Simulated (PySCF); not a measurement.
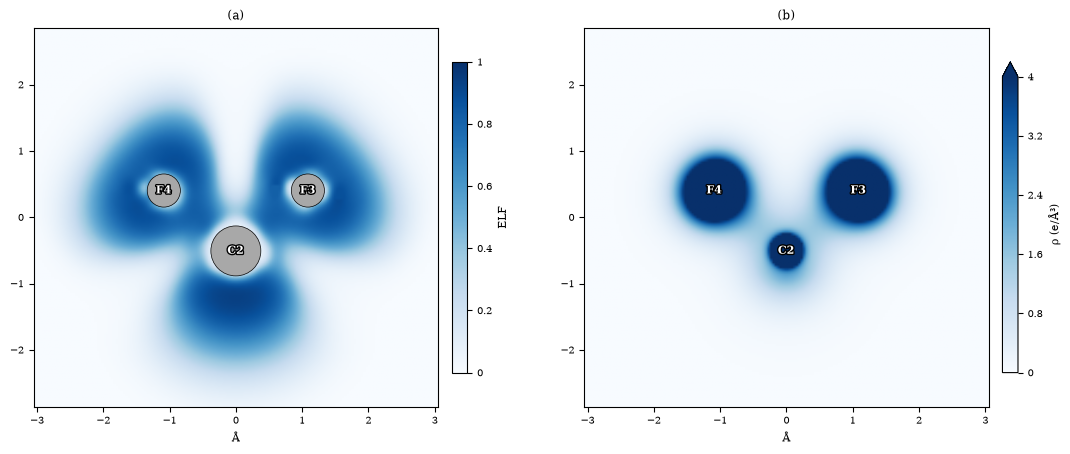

Figure 1: CF3 (SMILES F[C-](F)F) (charge −1). (a) electron localisation function; (b) total electron density on the plane of atoms F3, C2 and F4. Grey discs cover the atomic cores in the ELF map.

Geometry: PBE0-D3(BJ)/ma-def2-SVP.

Level of theory: PySCF 2.14.0, density-fitted response routines, DFT single point, gas phase, functional PBE0.

### Interpret the plot.

- The plane passes through C and F nuclei.
- C–F (1.42 Å): the density is about 1.9 e/Å³ at the midpoint, with its minimum of 1.5 e/Å³ about 0.5 Å from C; the ELF peaks at about 0.80 between the atoms; a shared but strongly polarised pair.
- The ELF also peaks beside F4 and F3, away from the bonds: lone-pair regions.

The PySCF run behind this (4 atoms in its input) needed 2.8 s (wall time) on one thread of AMD EPYC 7B13, with a peak memory of 0.55 GiB. The host was shared with other jobs, which can slow a run.
